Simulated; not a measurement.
# HfSiH4Cl3OF: molecular dynamics (part 1 of 3)

The run: molecular dynamics of HfSiH4Cl3OF. Method and program: RKS PBE/def2-SVP.

It belongs to a series of runs on one base structure; here: dynamics from the highest image of the converged band.

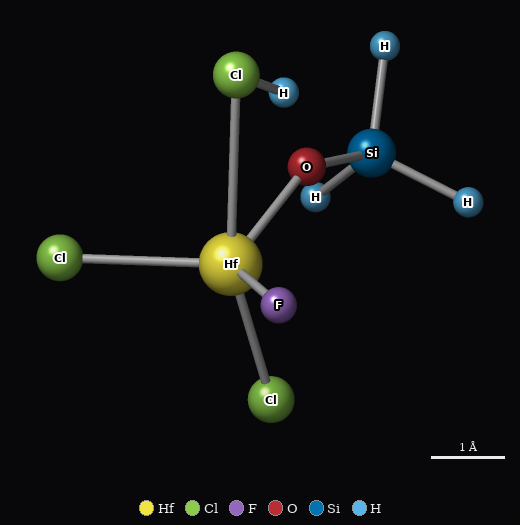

Fig. 1: The starting structure (ball-and-stick view, seen at a tilt). Sticks mark near contacts.

### The input
```yaml
crystal:
  periodic: [false, false, false]
  atoms:
    - { symbol: Hf, position_ang: [0.267939, 0.264694, -0.059955] }
    - { symbol: Cl, position_ang: [-1.205787, 0.674206, 2.324694] }
    - { symbol: Cl, position_ang: [2.094946, 0.006798, -1.528005] }
    - { symbol: Cl, position_ang: [-1.181933, 1.682169, -1.262408] }
    - { symbol: F, position_ang: [-0.322765, -1.546635, 0.087533] }
    - { symbol: O, position_ang: [1.357774, 1.118715, 1.433214] }
    - { symbol: Si, position_ang: [2.900701, 1.739196, 1.833456] }
    - { symbol: H, position_ang: [3.8594, 0.598068, 2.001353] }
    - { symbol: H, position_ang: [3.357976, 2.658486, 0.740928] }
    - { symbol: H, position_ang: [2.749958, 2.48983, 3.124249] }
    - { symbol: H, position_ang: [0.148192, 1.063672, 2.277538] }
basis:
  gaussian: { orbitals: def2-SVP }
hamiltonian:
  xc: pbe
md:
  timestep: 0.5
  n_steps: 200
  ensemble: nve
  temperature: 100.0
  initial_velocities: maxwell_boltzmann
  seed: 2700
```

Machine: 4 threads of Arm Neoverse V2, 24 GiB of memory available, shared host.

Launch command:
```bash
dft run input.yaml --threads 4 --pin off --max-ram 5120MiB --backend cpu --events-out ev --progress --plain --runs-dir out
```

### Log
```
Engine: dft, aarch64-unknown-linux-gnu
Functional definition: PBE
  parameter kappa = 0.804
  parameter beta = 0.06672455060314922
  exchange = pbe_x(kappa = kappa, mu = beta*pi^2/3)
  correlation = pbe_c(beta = beta)
1618 factors; their error is unknown
mean field evaluation 1: about -51541.7354 eV, gradient 6.6e1 eV
mean field evaluation 2: about -51454.7697 eV, gradient 2.2e2 eV
mean field evaluation 4: about -51549.1372 eV, gradient 1.2e1 eV
mean field evaluation 8: about -51549.5062 eV, gradient 1.7e-1 eV
mean field evaluation 16: about -51549.3781 eV, gradient 1.5e-3 eV
mean field -51549.37814980 eV, -1894.4047055815 hartree, gradient 6.6e-5 eV, S^2 0.000000; 0 other end points of the search recorded, 0 dependent functions left out
the calculation of the forces begins
reference -51549.37822691 eV, -1894.4047084155 hartree; 49, 49 occupied and 103, 103 virtual orbitals, 1618 factors
md step     0: t =     0.00 fs  T =   100.0 K  F+E_penalty+E_count = -51549.37814980 eV  E_kin = 0.116334 eV  conserved = -51549.26181580 eV  (29 SCF iters)
these checks for a lower state are left out or cut short: starts, cluster_reference, orbital_swaps, neighbouring_geometries, increment
1618 factors; their error is unknown
mean field -51549.37770964 eV, -1894.4046894061 hartree, gradient 1.0e-5 eV, S^2 0.000000; 0 other end points of the search recorded, 0 dependent functions left out
the calculation of the forces begins
reference -51549.37778676 eV, -1894.4046922402 hartree; 49, 49 occupied and 103, 103 virtual orbitals, 1618 factors
md step     1: t =     0.50 fs  T =    99.6 K  F+E_penalty+E_count = -51549.37770964 eV  E_kin = 0.115897 eV  conserved = -51549.26181308 eV  (33 SCF iters)
[... from here on the SCF iterations and repeated set-up lines of each step are left out, up to the last step ...]
md step     2: t =     1.00 fs  T =    98.6 K  F+E_penalty+E_count = -51549.37648313 eV  E_kin = 0.114676 eV  conserved = -51549.26180689 eV  (33 SCF iters)
md step     3: t =     1.50 fs  T =    96.9 K  F+E_penalty+E_count = -51549.37456456 eV  E_kin = 0.112766 eV  conserved = -51549.26179809 eV  (33 SCF iters)
md step     4: t =     2.00 fs  T =    94.8 K  F+E_penalty+E_count = -51549.37209004 eV  E_kin = 0.110302 eV  conserved = -51549.26178800 eV  (33 SCF iters)
md step     5: t =     2.50 fs  T =    92.4 K  F+E_penalty+E_count = -51549.36921845 eV  E_kin = 0.107441 eV  conserved = -51549.26177770 eV  (33 SCF iters)
md step     6: t =     3.00 fs  T =    89.7 K  F+E_penalty+E_count = -51549.36611105 eV  E_kin = 0.104342 eV  conserved = -51549.26176860 eV  (33 SCF iters)
md step     7: t =     3.50 fs  T =    86.9 K  F+E_penalty+E_count = -51549.36291081 eV  E_kin = 0.101149 eV  conserved = -51549.26176160 eV  (33 SCF iters)
md step     8: t =     4.00 fs  T =    84.2 K  F+E_penalty+E_count = -51549.35972738 eV  E_kin = 0.097970 eV  conserved = -51549.26175738 eV  (34 SCF iters)
md step     9: t =     4.50 fs  T =    81.6 K  F+E_penalty+E_count = -51549.35662844 eV  E_kin = 0.094873 eV  conserved = -51549.26175585 eV  (33 SCF iters)
md step    10: t =     5.00 fs  T =    79.0 K  F+E_penalty+E_count = -51549.35364013 eV  E_kin = 0.091884 eV  conserved = -51549.26175644 eV  (33 SCF iters)
md step    11: t =     5.50 fs  T =    76.5 K  F+E_penalty+E_count = -51549.35075509 eV  E_kin = 0.088997 eV  conserved = -51549.26175825 eV  (33 SCF iters)
md step    12: t =     6.00 fs  T =    74.1 K  F+E_penalty+E_count = -51549.34794649 eV  E_kin = 0.086186 eV  conserved = -51549.26176029 eV  (33 SCF iters)
md step    13: t =     6.50 fs  T =    71.7 K  F+E_penalty+E_count = -51549.34518429 eV  E_kin = 0.083423 eV  conserved = -51549.26176150 eV  (33 SCF iters)
md step    14: t =     7.00 fs  T =    69.4 K  F+E_penalty+E_count = -51549.34245137 eV  E_kin = 0.080690 eV  conserved = -51549.26176110 eV  (33 SCF iters)
md step    15: t =     7.50 fs  T =    67.0 K  F+E_penalty+E_count = -51549.33975560 eV  E_kin = 0.077997 eV  conserved = -51549.26175869 eV  (33 SCF iters)
md step    16: t =     8.00 fs  T =    64.8 K  F+E_penalty+E_count = -51549.33713630 eV  E_kin = 0.075382 eV  conserved = -51549.26175430 eV  (33 SCF iters)
md step    17: t =     8.50 fs  T =    62.7 K  F+E_penalty+E_count = -51549.33466453 eV  E_kin = 0.072916 eV  conserved = -51549.26174888 eV  (30 SCF iters)
md step    18: t =     9.00 fs  T =    60.8 K  F+E_penalty+E_count = -51549.33243440 eV  E_kin = 0.070692 eV  conserved = -51549.26174206 eV  (33 SCF iters)
md step    19: t =     9.50 fs  T =    59.2 K  F+E_penalty+E_count = -51549.33055495 eV  E_kin = 0.068820 eV  conserved = -51549.26173531 eV  (33 SCF iters)
md step    20: t =    10.00 fs  T =    57.9 K  F+E_penalty+E_count = -51549.32913390 eV  E_kin = 0.067404 eV  conserved = -51549.26173021 eV  (33 SCF iters)
md step    21: t =    10.50 fs  T =    57.2 K  F+E_penalty+E_count = -51549.32826076 eV  E_kin = 0.066534 eV  conserved = -51549.26172639 eV  (33 SCF iters)
md step    22: t =    11.00 fs  T =    57.0 K  F+E_penalty+E_count = -51549.32799663 eV  E_kin = 0.066272 eV  conserved = -51549.26172495 eV  (33 SCF iters)
md step    23: t =    11.50 fs  T =    57.3 K  F+E_penalty+E_count = -51549.32836223 eV  E_kin = 0.066636 eV  conserved = -51549.26172652 eV  (33 SCF iters)
md step    24: t =    12.00 fs  T =    58.1 K  F+E_penalty+E_count = -51549.32933244 eV  E_kin = 0.067602 eV  conserved = -51549.26173091 eV  (33 SCF iters)
md step    25: t =    12.50 fs  T =    59.4 K  F+E_penalty+E_count = -51549.33083737 eV  E_kin = 0.069100 eV  conserved = -51549.26173775 eV  (33 SCF iters)
md step    26: t =    13.00 fs  T =    61.1 K  F+E_penalty+E_count = -51549.33276775 eV  E_kin = 0.071022 eV  conserved = -51549.26174575 eV  (33 SCF iters)
md step    27: t =    13.50 fs  T =    63.0 K  F+E_penalty+E_count = -51549.33498851 eV  E_kin = 0.073233 eV  conserved = -51549.26175517 eV  (33 SCF iters)
md step    28: t =    14.00 fs  T =    65.0 K  F+E_penalty+E_count = -51549.33734945 eV  E_kin = 0.075586 eV  conserved = -51549.26176381 eV  (33 SCF iters)
md step    29: t =    14.50 fs  T =    67.0 K  F+E_penalty+E_count = -51549.33970617 eV  E_kin = 0.077934 eV  conserved = -51549.26177183 eV  (33 SCF iters)
md step    30: t =    15.00 fs  T =    68.9 K  F+E_penalty+E_count = -51549.34193172 eV  E_kin = 0.080154 eV  conserved = -51549.26177786 eV  (33 SCF iters)
md step    31: t =    15.50 fs  T =    70.6 K  F+E_penalty+E_count = -51549.34393124 eV  E_kin = 0.082150 eV  conserved = -51549.26178144 eV  (33 SCF iters)
md step    32: t =    16.00 fs  T =    72.1 K  F+E_penalty+E_count = -51549.34564869 eV  E_kin = 0.083866 eV  conserved = -51549.26178251 eV  (33 SCF iters)
md step    33: t =    16.50 fs  T =    73.3 K  F+E_penalty+E_count = -51549.34706770 eV  E_kin = 0.085286 eV  conserved = -51549.26178140 eV  (33 SCF iters)
md step    34: t =    17.00 fs  T =    74.3 K  F+E_penalty+E_count = -51549.34820591 eV  E_kin = 0.086427 eV  conserved = -51549.26177886 eV  (33 SCF iters)
md step    35: t =    17.50 fs  T =    75.1 K  F+E_penalty+E_count = -51549.34910354 eV  E_kin = 0.087328 eV  conserved = -51549.26177579 eV  (33 SCF iters)
md step    36: t =    18.00 fs  T =    75.7 K  F+E_penalty+E_count = -51549.34980891 eV  E_kin = 0.088036 eV  conserved = -51549.26177315 eV  (30 SCF iters)
md step    37: t =    18.50 fs  T =    76.2 K  F+E_penalty+E_count = -51549.35036342 eV  E_kin = 0.088592 eV  conserved = -51549.26177173 eV  (33 SCF iters)
md step    38: t =    19.00 fs  T =    76.5 K  F+E_penalty+E_count = -51549.35078934 eV  E_kin = 0.089017 eV  conserved = -51549.26177195 eV  (33 SCF iters)
md step    39: t =    19.50 fs  T =    76.8 K  F+E_penalty+E_count = -51549.35108264 eV  E_kin = 0.089309 eV  conserved = -51549.26177364 eV  (33 SCF iters)
md step    40: t =    20.00 fs  T =    76.9 K  F+E_penalty+E_count = -51549.35121352 eV  E_kin = 0.089437 eV  conserved = -51549.26177679 eV  (33 SCF iters)
md step    41: t =    20.50 fs  T =    76.8 K  F+E_penalty+E_count = -51549.35113142 eV  E_kin = 0.089351 eV  conserved = -51549.26178050 eV  (33 SCF iters)
md step    42: t =    21.00 fs  T =    76.5 K  F+E_penalty+E_count = -51549.35077698 eV  E_kin = 0.088993 eV  conserved = -51549.26178379 eV  (33 SCF iters)
md step    43: t =    21.50 fs  T =    75.9 K  F+E_penalty+E_count = -51549.35009601 eV  E_kin = 0.088310 eV  conserved = -51549.26178593 eV  (33 SCF iters)
md step    44: t =    22.00 fs  T =    75.0 K  F+E_penalty+E_count = -51549.34905257 eV  E_kin = 0.087266 eV  conserved = -51549.26178634 eV  (33 SCF iters)
md step    45: t =    22.50 fs  T =    73.8 K  F+E_penalty+E_count = -51549.34763940 eV  E_kin = 0.085855 eV  conserved = -51549.26178458 eV  (33 SCF iters)
md step    46: t =    23.00 fs  T =    72.3 K  F+E_penalty+E_count = -51549.34588391 eV  E_kin = 0.084103 eV  conserved = -51549.26178083 eV  (33 SCF iters)
md step    47: t =    23.50 fs  T =    70.5 K  F+E_penalty+E_count = -51549.34384749 eV  E_kin = 0.082072 eV  conserved = -51549.26177509 eV  (33 SCF iters)
md step    48: t =    24.00 fs  T =    68.6 K  F+E_penalty+E_count = -51549.34162168 eV  E_kin = 0.079853 eV  conserved = -51549.26176873 eV  (32 SCF iters)
md step    49: t =    24.50 fs  T =    66.7 K  F+E_penalty+E_count = -51549.33931611 eV  E_kin = 0.077554 eV  conserved = -51549.26176191 eV  (33 SCF iters)
md step    50: t =    25.00 fs  T =    64.7 K  F+E_penalty+E_count = -51549.33704751 eV  E_kin = 0.075293 eV  conserved = -51549.26175498 eV  (33 SCF iters)
md step    51: t =    25.50 fs  T =    62.9 K  F+E_penalty+E_count = -51549.33492729 eV  E_kin = 0.073178 eV  conserved = -51549.26174922 eV  (33 SCF iters)
md step    52: t =    26.00 fs  T =    61.3 K  F+E_penalty+E_count = -51549.33304766 eV  E_kin = 0.071302 eV  conserved = -51549.26174525 eV  (33 SCF iters)
md step    53: t =    26.50 fs  T =    59.9 K  F+E_penalty+E_count = -51549.33147250 eV  E_kin = 0.069729 eV  conserved = -51549.26174342 eV  (33 SCF iters)
md step    54: t =    27.00 fs  T =    58.9 K  F+E_penalty+E_count = -51549.33023147 eV  E_kin = 0.068488 eV  conserved = -51549.26174382 eV  (33 SCF iters)
md step    55: t =    27.50 fs  T =    58.1 K  F+E_penalty+E_count = -51549.32931888 eV  E_kin = 0.067573 eV  conserved = -51549.26174619 eV  (30 SCF iters)
md step    56: t =    28.00 fs  T =    57.5 K  F+E_penalty+E_count = -51549.32869731 eV  E_kin = 0.066947 eV  conserved = -51549.26174994 eV  (33 SCF iters)
md step    57: t =    28.50 fs  T =    57.2 K  F+E_penalty+E_count = -51549.32830631 eV  E_kin = 0.066552 eV  conserved = -51549.26175475 eV  (33 SCF iters)
md step    58: t =    29.00 fs  T =    57.0 K  F+E_penalty+E_count = -51549.32807134 eV  E_kin = 0.066313 eV  conserved = -51549.26175817 eV  (32 SCF iters)
md step    59: t =    29.50 fs  T =    56.9 K  F+E_penalty+E_count = -51549.32792306 eV  E_kin = 0.066161 eV  conserved = -51549.26176183 eV  (33 SCF iters)
md step    60: t =    30.00 fs  T =    56.8 K  F+E_penalty+E_count = -51549.32780247 eV  E_kin = 0.066039 eV  conserved = -51549.26176396 eV  (33 SCF iters)
md step    61: t =    30.50 fs  T =    56.7 K  F+E_penalty+E_count = -51549.32767566 eV  E_kin = 0.065911 eV  conserved = -51549.26176422 eV  (33 SCF iters)
md step    62: t =    31.00 fs  T =    56.5 K  F+E_penalty+E_count = -51549.32753820 eV  E_kin = 0.065776 eV  conserved = -51549.26176263 eV  (33 SCF iters)
md step    63: t =    31.50 fs  T =    56.4 K  F+E_penalty+E_count = -51549.32741460 eV  E_kin = 0.065655 eV  conserved = -51549.26175961 eV  (33 SCF iters)
md step    64: t =    32.00 fs  T =    56.4 K  F+E_penalty+E_count = -51549.32735160 eV  E_kin = 0.065596 eV  conserved = -51549.26175595 eV  (33 SCF iters)
md step    65: t =    32.50 fs  T =    56.4 K  F+E_penalty+E_count = -51549.32740585 eV  E_kin = 0.065653 eV  conserved = -51549.26175264 eV  (33 SCF iters)
md step    66: t =    33.00 fs  T =    56.6 K  F+E_penalty+E_count = -51549.32762868 eV  E_kin = 0.065878 eV  conserved = -51549.26175080 eV  (33 SCF iters)
md step    67: t =    33.50 fs  T =    57.0 K  F+E_penalty+E_count = -51549.32804995 eV  E_kin = 0.066299 eV  conserved = -51549.26175097 eV  (33 SCF iters)
md step    68: t =    34.00 fs  T =    57.5 K  F+E_penalty+E_count = -51549.32866644 eV  E_kin = 0.066913 eV  conserved = -51549.26175368 eV  (33 SCF iters)
md step    69: t =    34.50 fs  T =    58.2 K  F+E_penalty+E_count = -51549.32943493 eV  E_kin = 0.067676 eV  conserved = -51549.26175883 eV  (33 SCF iters)
md step    70: t =    35.00 fs  T =    58.9 K  F+E_penalty+E_count = -51549.33027377 eV  E_kin = 0.068508 eV  conserved = -51549.26176589 eV  (33 SCF iters)
md step    71: t =    35.50 fs  T =    59.6 K  F+E_penalty+E_count = -51549.33107206 eV  E_kin = 0.069298 eV  conserved = -51549.26177383 eV  (33 SCF iters)
md step    72: t =    36.00 fs  T =    60.1 K  F+E_penalty+E_count = -51549.33170525 eV  E_kin = 0.069924 eV  conserved = -51549.26178144 eV  (33 SCF iters)
md step    73: t =    36.50 fs  T =    60.4 K  F+E_penalty+E_count = -51549.33205421 eV  E_kin = 0.070267 eV  conserved = -51549.26178752 eV  (33 SCF iters)
md step    74: t =    37.00 fs  T =    60.4 K  F+E_penalty+E_count = -51549.33202411 eV  E_kin = 0.070233 eV  conserved = -51549.26179108 eV  (30 SCF iters)
md step    75: t =    37.50 fs  T =    60.0 K  F+E_penalty+E_count = -51549.33156008 eV  E_kin = 0.069768 eV  conserved = -51549.26179161 eV  (33 SCF iters)
md step    76: t =    38.00 fs  T =    59.2 K  F+E_penalty+E_count = -51549.33065632 eV  E_kin = 0.068868 eV  conserved = -51549.26178880 eV  (33 SCF iters)
md step    77: t =    38.50 fs  T =    58.1 K  F+E_penalty+E_count = -51549.32935924 eV  E_kin = 0.067576 eV  conserved = -51549.26178366 eV  (33 SCF iters)
md step    78: t =    39.00 fs  T =    56.7 K  F+E_penalty+E_count = -51549.32775954 eV  E_kin = 0.065984 eV  conserved = -51549.26177591 eV  (33 SCF iters)
md step    79: t =    39.50 fs  T =    55.2 K  F+E_penalty+E_count = -51549.32598348 eV  E_kin = 0.064217 eV  conserved = -51549.26176691 eV  (33 SCF iters)
md step    80: t =    40.00 fs  T =    53.7 K  F+E_penalty+E_count = -51549.32417520 eV  E_kin = 0.062417 eV  conserved = -51549.26175800 eV  (33 SCF iters)
md step    81: t =    40.50 fs  T =    52.2 K  F+E_penalty+E_count = -51549.32247893 eV  E_kin = 0.060728 eV  conserved = -51549.26175066 eV  (33 SCF iters)
md step    82: t =    41.00 fs  T =    51.0 K  F+E_penalty+E_count = -51549.32102005 eV  E_kin = 0.059275 eV  conserved = -51549.26174476 eV  (33 SCF iters)
md step    83: t =    41.50 fs  T =    50.0 K  F+E_penalty+E_count = -51549.31989358 eV  E_kin = 0.058152 eV  conserved = -51549.26174147 eV  (33 SCF iters)
md step    84: t =    42.00 fs  T =    49.4 K  F+E_penalty+E_count = -51549.31915204 eV  E_kin = 0.057411 eV  conserved = -51549.26174093 eV  (33 SCF iters)
md step    85: t =    42.50 fs  T =    49.0 K  F+E_penalty+E_count = -51549.31880260 eV  E_kin = 0.057059 eV  conserved = -51549.26174324 eV  (33 SCF iters)
md step    86: t =    43.00 fs  T =    49.0 K  F+E_penalty+E_count = -51549.31880856 eV  E_kin = 0.057061 eV  conserved = -51549.26174778 eV  (33 SCF iters)
md step    87: t =    43.50 fs  T =    49.3 K  F+E_penalty+E_count = -51549.31909728 eV  E_kin = 0.057344 eV  conserved = -51549.26175312 eV  (33 SCF iters)
md step    88: t =    44.00 fs  T =    49.7 K  F+E_penalty+E_count = -51549.31957538 eV  E_kin = 0.057816 eV  conserved = -51549.26175953 eV  (33 SCF iters)
md step    89: t =    44.50 fs  T =    50.2 K  F+E_penalty+E_count = -51549.32014078 eV  E_kin = 0.058375 eV  conserved = -51549.26176535 eV  (33 SCF iters)
```

Timing: the PBE/def2-SVP dynamics run behind this (11 atoms in its input) took 8.8 min on 4 threads of Arm Neoverse V2. The machine was shared, so the time is rough. The program was a development build.
